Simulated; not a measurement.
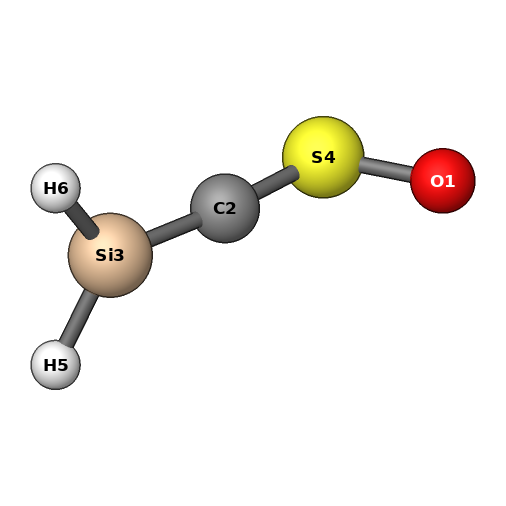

The questions are on Mulliken charges. The geometry was computed by an optimisation with PBE-D4/def2-SVP. No frequency run is at hand to confirm it as a minimum. Level of theory: RKS PBE-D4/def2-SVP.

List the Mulliken charges.

| atom | value (e) |
| --- | --- |
| O1 | −0.42 |
| C2 | −0.26 |
| Si3 | 0.26 |
| S4 | 0.46 |
| H5 | −0.01 |
| H6 | −0.01 |

Mulliken values depend strongly on the basis set and can even reverse the polarity of a bond.

The run behind this (6 atoms in its input) took 22 s (wall time) on 2 threads of AMD EPYC 7R43. The host was shared, so the time is rough. The program was a development build.
